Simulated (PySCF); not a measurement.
# CHF3O: spin–spin coupling calculation

- system: CHF3O, SMILES OC(F)(F)F
- method: B3LYP/pcJ-1 indirect spin-spin coupling, non-relativistic, gas phase (PySCF 2.14.0)

The geometry comes from this level: PBE0-D3(BJ)/def2-SVP.

Figures and captions count atoms from 1; the log counts them from 0 in places.

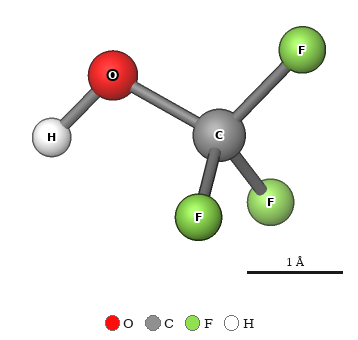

*The structure (ball-and-stick view, seen at a tilt).*

Bond lengths as drawn: C–F 1.32 to 1.34 Å, C–O 1.34 Å and H–O 0.97 Å.

### Input file
```
{"job": {"xc": "B3LYP", "basis": "pcJ-1", "kind": "j"}, "charge": 0, "multiplicity": 1}
O      0.908835     0.596679     0.046563
C     -0.296282     0.024192    -0.046772
F     -1.191679     0.963011    -0.279526
F     -0.352187    -0.874240    -1.035519
F     -0.635430    -0.622501     1.073744
H      1.569866    -0.085150     0.219936
```

The first line tells a small driver script what to run in PySCF; the rest is the geometry in Å.

Hardware: 1 CPU thread, shared host.

Launched with:
```bash
OMP_NUM_THREADS=1 python <driver script> task.json out
```

### The program's output
```
coarse grid: 6056 points
cycle   1  E = -413.2338580751  dE =  9.465e-01  |g| = 1.109e+00  |ddm| = 2.033e+00
cycle   2  E = -413.0107109256  dE =  2.231e-01  |g| = 1.688e+00  |ddm| = 1.151e+00
cycle   3  E = -413.4269304365  dE = -4.162e-01  |g| = 4.104e-02  |ddm| = 6.937e-01
cycle   4  E = -413.4271104408  dE = -1.800e-04  |g| = 2.737e-02  |ddm| = 3.507e-02
cycle   5  E = -413.4272056361  dE = -9.520e-05  |g| = 9.139e-03  |ddm| = 1.485e-02
cycle   6  E = -413.4272166968  dE = -1.106e-05  |g| = 1.547e-03  |ddm| = 4.481e-03
cycle   7  E = -413.4272170274  dE = -3.306e-07  |g| = 2.879e-04  |ddm| = 8.533e-04
final grid: 62600 points
cycle   8  E = -413.4789785294  dE = -1.653e-04  |g| = 5.247e-03  |ddm| = 1.010e-02
cycle   9  E = -413.4789750825  dE =  3.447e-06  |g| = 7.029e-03  |ddm| = 4.749e-03
cycle  10  E = -413.4789816344  dE = -6.552e-06  |g| = 4.814e-04  |ddm| = 2.919e-03
cycle  11  E = -413.4789816545  dE = -2.016e-08  |g| = 2.802e-04  |ddm| = 3.049e-04
cycle  12  E = -413.4789816661  dE = -1.161e-08  |g| = 3.239e-05  |ddm| = 1.338e-04
cycle  13  E = -413.4789816663  dE = -1.547e-10  |g| = 8.638e-06  |ddm| = 1.861e-05
```

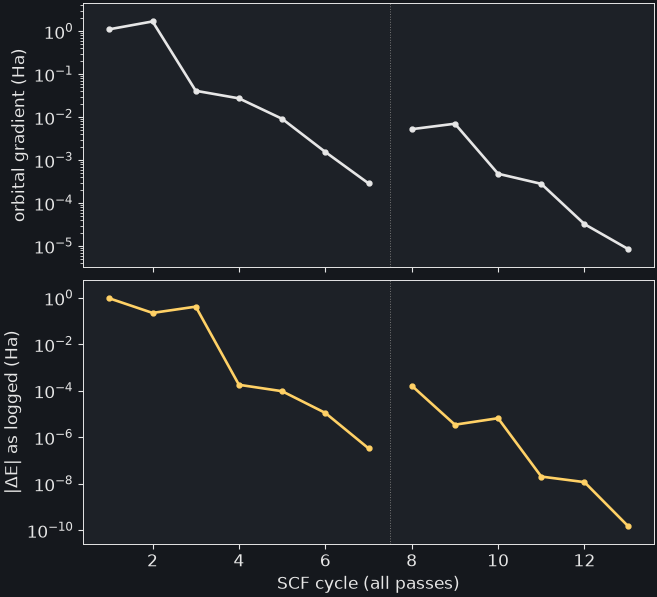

*Convergence of the self-consistent field: orbital gradient and size of the energy change against the SCF cycle. The dotted line marks the change from a coarse to the final integration grid.*

The first 7 cycles use a coarse grid, the final grid takes over at cycle 8, and the field converges after 13 cycles in all.

```
converged SCF energy = -413.4789816663

Indirect spin-spin couplings (Hz)
  i      j    bonds     total        FC       PSO       DSO        SD
  0 O    1 C    1     17.079    12.823     4.970    -0.226    -0.488
  0 O    2 F    2    -53.663   -61.510     8.508     0.031    -0.693
  0 O    3 F    2      9.937     1.587    11.402     0.097    -3.150
  0 O    4 F    2     10.186     1.758    11.478     0.097    -3.147
  0 O    5 H    1    -83.760   -72.078   -11.177    -0.477    -0.027
  1 C    2 F    1   -321.421  -287.955   -41.780     1.541     6.773
  1 C    3 F    1   -341.425  -313.380   -37.267     1.536     7.686
  1 C    4 F    1   -341.553  -313.585   -37.211     1.536     7.707
  1 C    5 H    2     -2.833    -2.098    -0.588    -0.115    -0.032
  2 F    3 F    2      9.825    42.990   -69.137    -0.554    36.526
  2 F    4 F    2      9.935    42.699   -68.767    -0.555    36.558
  2 F    5 H    3     32.609    34.907     1.694    -3.772    -0.220
  3 F    4 F    2    -17.720    53.995  -109.727    -0.451    38.464
  3 F    5 H    3     -2.962    -3.389     1.393    -0.363    -0.603
  4 F    5 H    3     -2.922    -3.316     1.364    -0.348    -0.622
```

### Summary

```tsv
quantity	value
outcome	converged
total energy	−413.478982 hartree
HOMO	−10.22 eV
LUMO	0.45 eV
dipole moment	2.07 D
wall time	10 s
peak memory	0.58 GiB
```

Hardware: one thread of Intel Xeon at 2.6 GHz. The machine was shared with other jobs.
